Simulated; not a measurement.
## How cost and error scale: bare Al-Cu alloy nanowire along [110] (26 atoms) repeated

Aim: repeat one cell of bare Al-Cu alloy nanowire along [110] (26 atoms) to ever larger supercells at Γ and follow error, time and memory.

Calculated with an electronic-structure code; Kohn-Sham DFT, PBE, PAW (set soft_2), plane waves.

**1. Set-up**

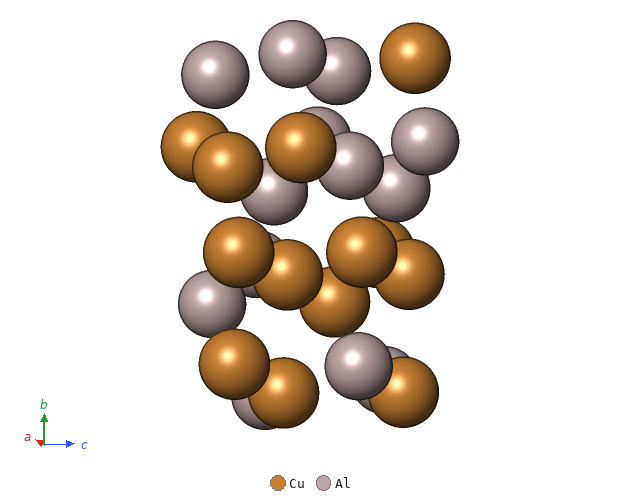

The cell as given, from the side, with the c axis across the page (copper orange, aluminium light grey).

The cell holds 26 atoms: 13 Cu and 13 Al. Its edges and angles: a = 17.100 Å, b = 14.728 Å, c = 5.162 Å, α = 90.0°, β = 90.0°, γ = 90.0°. It derives from Al (fcc) and Cu. Hexagon section of size parameter 4.53 Å cut from fcc Al (a = 4.05 Å) along [110], 2 periods, 9 Å of vacuum, 13 atoms Cu at random; minimised with a classical potential (one cell length free). Vacuum lies along a and b. The structure repeats along c.

What the set-up can't give: The cell is under 6 Å thick along one periodic direction, so every atom has periodic images of itself close by, which move with it and show among its neighbours and in g(r). The host structure and its lattice constant were typed by rule, without a check against the phase diagram. Beside vacuum, support functions can miss their usual error bounds without a warning.

**2. Plane waves, typed cell on a dense mesh**

The typed cell on a k-mesh is the yardstick: it samples like Γ on the cell repeated as often as the mesh has points along each axis. Its own convergence isn't tested.

Input file input.yaml:

```yaml
crystal:
  lattice:
    - [17.1, 0.0, 0.0]
    - [0.0, 14.72756, 0.0]
    - [0.0, 0.0, 5.16237]
  atoms:
    - { symbol: Cu, position: [0.36794, 0.32408, 0.22542] }
    - { symbol: Cu, position: [0.44153, 0.4437, 0.47745] }
    - { symbol: Al, position: [0.35966, 0.32007, 0.72878] }
    - { symbol: Cu, position: [0.44188, 0.44267, 0.97323] }
    - { symbol: Cu, position: [0.32018, 0.48698, 0.22007] }
    - { symbol: Cu, position: [0.43455, 0.59815, 0.22985] }
    - { symbol: Cu, position: [0.31454, 0.48612, 0.72013] }
    - { symbol: Al, position: [0.43236, 0.59865, 0.72755] }
    - { symbol: Al, position: [0.3013, 0.64349, 0.9721] }
    - { symbol: Cu, position: [0.30528, 0.63631, 0.46662] }
    - { symbol: Cu, position: [0.49119, 0.27095, 0.97373] }
    - { symbol: Al, position: [0.56599, 0.39261, 0.2289] }
    - { symbol: Cu, position: [0.48511, 0.27224, 0.48182] }
    - { symbol: Cu, position: [0.56576, 0.3938, 0.7283] }
    - { symbol: Al, position: [0.56439, 0.55435, 0.98009] }
    - { symbol: Al, position: [0.56041, 0.71849, 0.2395] }
    - { symbol: Al, position: [0.56795, 0.55151, 0.48265] }
    - { symbol: Al, position: [0.56266, 0.72173, 0.73735] }
    - { symbol: Cu, position: [0.42582, 0.75078, 0.9904] }
    - { symbol: Al, position: [0.41679, 0.75921, 0.48643] }
    - { symbol: Al, position: [0.6551, 0.27392, 0.97558] }
    - { symbol: Al, position: [0.63679, 0.25515, 0.47986] }
    - { symbol: Cu, position: [0.69096, 0.45187, 0.97254] }
    - { symbol: Al, position: [0.70055, 0.43675, 0.47622] }
    - { symbol: Cu, position: [0.69158, 0.60505, 0.22481] }
    - { symbol: Al, position: [0.69971, 0.61135, 0.72392] }
kpoints:
  mp_grid: { grid: [1, 1, 7] }
hamiltonian:
  xc: pbe
scf:
  occupations: { method: fermi_dirac, width: 0.1 }
output:
  forces: true
  populations: intrinsic
  dos:
    method: { smearing: { sigma: 0.15 } }
    de: 0.1
    projected: { site_lists: { Al: [Al], Cu: [Cu] } }
  eigenvalues: true
```

Started as:

```console
> dft run input.yaml --threads 8 --pin off --max-ram 15872MiB --backend cpu --events-out ev --progress --plain --runs-dir out
```

Numbers of over 12 decimals in the logs are rounded to 6 here.

The log of the run:

```text
Engine: dft, aarch64-unknown-linux-gnu
Pseudopotentials: kind: paw
Pseudopotential: Cu, paw, valence charge 19, recommended cutoff 420 eV (normal), Cu.paw
Pseudopotential: Al, paw, valence charge 3, recommended cutoff 420 eV (normal), Al.paw
Functional definition: PBE
  parameter kappa = 0.804
  parameter beta = 0.066725
  exchange = pbe_x(kappa = kappa, mu = beta*pi^2/3)
  correlation = pbe_c(beta = beta)
Crystal: 26 atoms, lattice volume = 1300.098 Å³
Basis set: ecut = 420 eV, 25473 PW (Γ), exchange–correlation on 240×200×72 points (8 copies of the dense FFT grid, shifted against one another)
Bands: 172, of which v1, the nominal top of the filled ones, is band 143 counted from 1 (142 counted from 0)
Symmetry: 1 space group operations
Space group: P1 (ITA 1), of the structure as read, at distance tolerance 1.1e-4 Å
k-points: 4 of 7 (time reversal used)
Non-local potential: Cu, projectors of the file, l = 0: 3, l = 1: 2, l = 2: 3, l = 3: 1
Non-local potential: Al, projectors of the file, l = 0: 2, l = 1: 2, l = 2: 1
PAW form: soft (Blöchl's): semilocal exchange-correlation on the pseudo side does not see the compensation charge
PAW one-centre angular grid: Cu, 590 points (default); XC on 64 Gauss nodes
PAW one-centre angular grid: Al, 110 points (default); XC on 64 Gauss nodes
Initial density: superposition of atomic densities (neutral atoms: chi_scale 0, normalization atom), corrected by the library's trained network
Initial wavefunctions: pseudopotential atomic-orbital guess
Functional: x = pbe(κ = 0.804, μ = 0.219515), c = pbe(β = 0.066725)
SCF iter   1: F=—  HF=-93105.751496 eV  |F-HF|=—  |Δ(HF+E_count)|=         —  Δρ=2.21e-3  dr2=1.66e-1  ethr=1.77e-3  ⟨swp⟩=8.8  Hψ=3147  notcnv=0  defer=20
preconditioner: auto → LDOS  [metal: Δε(μ)=0.056 eV  Ē_g=5.881 eV  σ=0.100 eV  W_gap=0.14  n_scr=208 (ndim 8)  ℏωp=13.9 eV  f_vac=0.614  D(μ)=12.19/eV (n_scr^D=42)  β→1.0]
SCF iter   2: F=—  HF=-93105.766872 eV  |F-HF|=—  |Δ(HF+E_count)|=   1.54e-2  Δρ=2.88e-3  dr2=7.45e-2  ethr=5.80e-5  ⟨swp⟩=2.5  Hψ=1529  notcnv=0  defer=28
SCF iter   3: F=—  HF=-93105.768967 eV  |F-HF|=—  |Δ(HF+E_count)|=   2.10e-3  Δρ=3.01e-3  dr2=7.14e-2  ethr=2.61e-5  ⟨swp⟩=2.0  Hψ=1318  notcnv=0  defer=28
SCF iter   4: F=—  HF=-93105.756554 eV  |F-HF|=—  |Δ(HF+E_count)|=   1.24e-2  Δρ=9.79e-4  dr2=9.22e-3  ethr=2.50e-5  ⟨swp⟩=2.0  Hψ=836  notcnv=0  defer=28
SCF iter   5: F=—  HF=-93105.754917 eV  |F-HF|=—  |Δ(HF+E_count)|=   1.64e-3  Δρ=3.34e-4  dr2=9.75e-4  ethr=3.22e-6  ⟨swp⟩=2.0  Hψ=989  notcnv=0  defer=28
SCF iter   6: F=—  HF=-93105.754787 eV  |F-HF|=—  |Δ(HF+E_count)|=   1.30e-4  Δρ=1.02e-4  dr2=1.19e-4  ethr=3.41e-7  ⟨swp⟩=2.0  Hψ=1092  notcnv=0  defer=28
SCF iter   7: F=—  HF=-93105.754756 eV  |F-HF|=—  |Δ(HF+E_count)|=   3.14e-5  Δρ=2.80e-5  dr2=1.50e-5  ethr=4.15e-8  ⟨swp⟩=2.0  Hψ=1012  notcnv=0  defer=28
SCF iter   8: F=—  HF=-93105.754610 eV  |F-HF|=—  |Δ(HF+E_count)|=   1.46e-4  Δρ=3.08e-5  dr2=9.31e-6  ethr=5.23e-9  ⟨swp⟩=2.2  Hψ=1321  notcnv=0  defer=28
SCF iter   9: F=—  HF=-93105.754609 eV  |F-HF|=—  |Δ(HF+E_count)|=   1.02e-6  Δρ=6.14e-6  dr2=5.22e-7  ethr=3.25e-9  ⟨swp⟩=2.0  Hψ=973  notcnv=0  defer=28
SCF iter  10: F=—  HF=-93105.754610 eV  |F-HF|=—  |Δ(HF+E_count)|=   1.10e-6  Δρ=3.40e-6  dr2=1.22e-7  ethr=1.82e-10  ⟨swp⟩=3.2  Hψ=1444  notcnv=0  defer=28
SCF iter  11: F=-93105.754610 eV  HF=-93105.754610 eV  |F-HF|=4.98e-8  |Δ(HF+E_count)|=   2.04e-7  Δρ=2.80e-6  dr2=7.11e-8  ethr=3.50e-11  ⟨swp⟩=19.5  Hψ=3061  notcnv=0
SCF 1 converged in 11 iterations: F = -93105.754610 eV  dr2 = 7.11e-8
  greatest PAW one-centre occupation: 1.000 electrons in one spin orbital (limit 2), on the Cu atom at site 4 (counted from 0), in its partial waves of l = 0
SCF converged after 11 iterations
Free energy (F): -93105.754610 eV
Harris-Foulkes:  -93105.754610 eV  (|F-HF|=4.98e-8)
Internal energy: -93105.363593 eV  (E = F + TS)
E sigma→0 (E₀):  -93105.559101 eV
Entropy (-TS):   -0.391018 eV (-15.039 meV/atom)
Fermi energy:    0.201588 eV
--- Per-component energies (eV) ---
  E_band       = -8955.999954
  E_kinetic    = 4172.870396
  E_local      = -243989.867316  (includes V_loc(G=0)·N_el)
  E_nonlocal   = 5217.331212
  E_hartree    = 116720.852448
  E_xc         = -1659.186193
  E_vxc        = -1848.903746  (∫ρ·V_xc dr)
  E_paw        = -27707.356791  (= ΣΔE_a)
  E_vpaw       = -5949.107375  (= ΣTr[D̂ρ^β])
  E_aug_tail   = 0.003553  (compensation charges beyond the density's cutoff)
  E_ewald      = 54139.989097
  E_smearing   = -0.391018  (= −TS)
  E_closure    = 0.000000  (closes the sum)
  Σ components = -93105.754610   (vs F -93105.754610, Δ=0.00e0)
--- Forces (eV/Å), atoms counted from 1 ---
  atom   1  Cu     0.11660239    -0.08258754     0.00890587
  atom   2  Cu     0.05719145     0.18797908     0.01878273
  atom   3  Al     0.37049812    -0.03697975    -0.03095465
  atom   4  Cu     0.05861020     0.30240781     0.02371009
  atom   5  Cu    -0.13548826     0.13646329    -0.03033975
  atom   6  Cu     0.41898491     0.04726908     0.02235269
  atom   7  Cu     0.15802205     0.25528103     0.02525071
  atom   8  Al    -0.18528501    -0.41265648    -0.05570860
  atom   9  Al    -0.17644169    -0.32281421     0.22411139
  atom  10  Cu     0.16430119    -0.18207133     0.13867830
  atom  11  Cu    -0.10409241     0.26555130     0.08532655
  atom  12  Al    -0.60757171    -0.29228871    -0.14461449
  atom  13  Cu     0.03722658     0.21681595    -0.07812930
  atom  14  Cu     0.13796824     0.04374151    -0.12567152
[...]
atom  25  Cu    -0.39451485    -0.44920749     0.11552524
  atom  26  Al     0.40843485    -0.14196740     0.12845480
  max |Σ_I F_I| component: 2.66e-5 eV/Å
--- Band table (eV) ---
  k-point 0: bands = ["-113.1641", "-113.0199", "-112.8842", "-112.8739", [... 156 levels ...], "3.0461", "3.2589", "3.3235", "3.5700", "3.7991", "3.9617", "4.0802", "4.2828", "4.3360", "4.3692", "4.4701", "4.5199"]
[...]
--- intrinsic populations: 26 sites ---
  site symbol       q [e]
     0     Cu     18.7076
     1     Cu     18.6398
     2     Al      3.8924
[...]
25     Al      3.3580
  spilling = 0.000000 (of n_electrons = 286.000000)
```

It took 36 s on 8 threads of Arm Neoverse V1, shared host; peak memory 3.7 GiB.

The column dr2 measures how far the density is from self-consistency, as an energy; F and HF (Harris–Foulkes) agree once it is small.

The run gave:

```yaml
free_energy: -93105.7546 eV
free_energy_per_atom: -3580.9906 eV/atom
scf_cycles: 11
r_m_s_force_component: 0.2109 eV/Å
longest_force: 0.6896 eV/Å
fermi_energy: 0.2016 eV
levels_partly_filled_by_over_2_per_cent: 16
```

The r.m.s. force component of 0.21 eV/Å sets the scale for the differences below.

**3. Plane waves, 26 atoms**

The typed cell is solved at Γ alone, the coarsest sampling of the series.

input.yaml, the sections that differ from step 2:

```yaml
kpoints:
  mp_grid: { grid: [1, 1, 1] }
output:
  forces: true
# crystal, hamiltonian, scf: as in step 2
```

The log of the run:

```text
[...]
Crystal: 26 atoms, lattice volume = 1300.098 Å³
Basis set: ecut = 420 eV, 25473 PW (Γ), exchange–correlation on 240×200×72 points (8 copies of the dense FFT grid, shifted against one another)
Bands: 169, of which v1, the nominal top of the filled ones, is band 143 counted from 1 (142 counted from 0)
Symmetry: 1 space group operations
[...]
k-points: 1
[...]
SCF iter   1: F=—  HF=-93100.912328 eV  |F-HF|=—  |Δ(HF+E_count)|=         —  Δρ=6.80e-3  dr2=1.86e0  ethr=1.77e-3  ⟨swp⟩=8.0  Hψ=766  notcnv=0  defer=2
[...]
SCF iter   4: F=—  HF=-93100.592675 eV  |F-HF|=—  |Δ(HF+E_count)|=   6.26e-2  Δρ=1.86e-3  dr2=6.71e-2  ethr=1.60e-4  ⟨swp⟩=2.0  Hψ=291  notcnv=0  defer=3
automatic band count: iteration 4 solves 166 bands in place of 169: the levels show a gap, and the empty bands left out lie too high to hold charge; the band table lists the bands solved (type scf.n_extra_bands for more)
SCF iter   5: F=—  HF=-93100.586032 eV  |F-HF|=—  |Δ(HF+E_count)|=   6.64e-3  Δρ=1.18e-3  dr2=1.65e-2  ethr=2.35e-5  ⟨swp⟩=4.0  Hψ=354  notcnv=0  defer=6
[...]
SCF iter   7: F=—  HF=-93100.584735 eV  |F-HF|=—  |Δ(HF+E_count)|=   3.26e-5  Δρ=2.54e-4  dr2=1.27e-3  ethr=1.03e-6  ⟨swp⟩=2.0  Hψ=253  notcnv=0  defer=6
[...]
SCF iter  14: F=—  HF=-93100.584834 eV  |F-HF|=—  |Δ(HF+E_count)|=   2.42e-7  Δρ=3.49e-6  dr2=1.86e-7  ethr=2.71e-10  ⟨swp⟩=2.0  Hψ=241  notcnv=0  defer=6
SCF iter  15: F=-93100.584834 eV  HF=-93100.584834 eV  |F-HF|=2.43e-8  |Δ(HF+E_count)|=   4.13e-8  Δρ=2.67e-6  dr2=8.53e-8  ethr=3.50e-11  ⟨swp⟩=5.0  Hψ=575  notcnv=0
SCF 1 converged in 15 iterations: F = -93100.584834 eV  dr2 = 8.53e-8
[...]
SCF converged after 15 iterations
Free energy (F): -93100.584834 eV
[...]
Internal energy: -93100.197454 eV  (E = F + TS)
E sigma→0 (E₀):  -93100.391144 eV
Entropy (-TS):   -0.387380 eV (-14.899 meV/atom)
Fermi energy:    -0.027801 eV
[...]
Σ components = -93100.584834   (vs F -93100.584834, Δ=0.00e0)
--- Forces (eV/Å), atoms counted from 1 ---
  atom   1  Cu     0.28886600     0.40958349     0.00038510
  atom   2  Cu     0.36731719     0.19422975     0.09121498
  atom   3  Al     0.52185163     0.18516309    -0.02376269
  atom   4  Cu     0.34332302     0.31703711    -0.05378173
[...]
atom  26  Al    -0.08117955    -0.48713574     0.21474230
  max |Σ_I F_I| component: 1.66e-4 eV/Å
```

Wall time 5.4 s (8 threads); peak memory 1.1 GiB; 38 s of CPU time.

The energy lies 199 meV/atom above the dense-mesh reference.

**4. Support functions, 26 atoms**

The typed cell is solved at Γ alone, now in support functions.

This step: Kohn-Sham DFT, PBE, PAW (set soft_2), localised support functions (medium).

Edit input.yaml of step 3 so:

```diff
@@ -13,2 +13,5 @@
   occupations: { method: fermi_dirac, width: 0.1 }
+  eigensolver: { kind: { support_functions: { accuracy: medium } } }
+  mixing: { beta: 0.4 }
+  max_iter: 150
 output:
```

Wall time 78 s (8 threads); peak memory 2.3 GiB; 10 min of CPU time.

The program notes that the band table was not solved further than the SCF left it and it switched symmetry off. Further notices: vacuum switching off with vacuum.

It converged in 31 SCF cycles; the log is left out.

The energy lies 197 meV/atom above the dense-mesh reference, and 2.0 meV/atom below plane waves of the same size, an offset between the two bases that leaves the sampling error alike.

**5. Plane waves, 78 atoms**

The cell is repeated and solved at Γ in plane waves, whose cost grows towards the cube of the size.

This step: Kohn-Sham DFT, PBE, PAW (set soft_2), plane waves.

input.yaml, the sections that differ from step 4:

```yaml
crystal:
  lattice:
    - [17.1, 0.0, 0.0]
    - [0.0, 14.72756, 0.0]
    - [0.0, 0.0, 5.16237]
  atoms:
    [... the 26 atom lines of step 2 ...]
  supercell: [1, 1, 3]
scf:
  occupations: { method: fermi_dirac, width: 0.1 }
# kpoints, hamiltonian, output: as in step 4
```

The log of the run:

```text
[...]
Crystal: 78 atoms, lattice volume = 3900.294 Å³
Basis set: ecut = 420 eV, 76323 PW (Γ), exchange–correlation on 240×200×216 points (8 copies of the dense FFT grid, shifted against one another)
Bands: 507, of which v1, the nominal top of the filled ones, is band 429 counted from 1 (428 counted from 0)
Symmetry: 3 space group operations
[...]
k-points: 1
[...]
SCF iter   1: F=—  HF=-279317.261800 eV  |F-HF|=—  |Δ(HF+E_count)|=         —  Δρ=2.82e-3  dr2=1.03e0  ethr=1.77e-3  ⟨swp⟩=8.0  Hψ=2223  notcnv=0  defer=20
[...]
SCF iter  12: F=—  HF=-279317.247284 eV  |F-HF|=—  |Δ(HF+E_count)|=   8.99e-7  Δρ=1.84e-6  dr2=1.67e-7  ethr=9.07e-11  ⟨swp⟩=3.0  Hψ=735  notcnv=0  defer=22
SCF iter  13: F=-279317.247285 eV  HF=-279317.247285 eV  |F-HF|=2.30e-8  |Δ(HF+E_count)|=   8.74e-8  Δρ=1.19e-6  dr2=5.33e-8  ethr=1.17e-11  ⟨swp⟩=4.0  Hψ=1540  notcnv=0
SCF 1 converged in 13 iterations: F = -279317.247285 eV  dr2 = 5.33e-8
[...]
SCF converged after 13 iterations
Free energy (F): -279317.247285 eV
[...]
Internal energy: -279316.181995 eV  (E = F + TS)
E sigma→0 (E₀):  -279316.714640 eV
Entropy (-TS):   -1.065289 eV (-13.658 meV/atom)
Fermi energy:    0.193133 eV
[...]
Σ components = -279317.247285   (vs F -279317.247285, Δ=0.00e0)
--- Forces (eV/Å), atoms counted from 1 ---
  atom   1  Cu     0.13993401    -0.08714431     0.00005181
  atom   2  Cu     0.03426552     0.19267245     0.05214127
  atom   3  Al     0.38556082     0.00120845    -0.02758727
  atom   4  Cu     0.01872603     0.32626845     0.00041543
  atom   5  Cu    -0.08940160     0.07986102    -0.02520656
  atom   6  Cu     0.42763493     0.03988368     0.01124663
  [... forces on the other 72 atoms ...]
  max |Σ_I F_I| component: 7.68e-5 eV/Å
```

Elapsed: 42 s, on 8 threads; peak memory 4.9 GiB.

The program repeats the typed cell 1×1×3 times, 78 atoms in all; totals in the log are those of the whole repeated cell, and force differences are taken after averaging over the copies of each atom.

The energy lies 0.212 meV/atom above the dense-mesh reference.

**6. Support functions, 78 atoms**

The repeated cell is solved at Γ in support functions.

This step: Kohn-Sham DFT, PBE, PAW (set soft_2), localised support functions (medium).

Edit input.yaml of step 5 so:

```diff
@@ -14,2 +14,5 @@
   occupations: { method: fermi_dirac, width: 0.1 }
+  eigensolver: { kind: { support_functions: { accuracy: medium } } }
+  mixing: { beta: 0.4 }
+  max_iter: 150
 output:
```

The job ended after 2.2 min (8 threads; peak memory 5.7 GiB).

The program repeats the typed cell 1×1×3 times, 78 atoms in all; totals in the log are those of the whole repeated cell, and force differences are taken after averaging over the copies of each atom.

It converged in 15 SCF cycles; the log is left out.

The energy lies 1.71 meV/atom below the dense-mesh reference, and 1.9 meV/atom below plane waves of the same size, an offset between the two bases that leaves the sampling error alike.

(Continued in part 2 of 2.)

[Logs are printed without paths, hosts, clocks, repeated set-up lines and the standing remarks that a program may print on its own settings, such as how far it seeks lower states.]

[Hosts, paths, dates, database ids (printed as entryN), source tags and the programs' standing remarks are cut or masked in the printed files.]
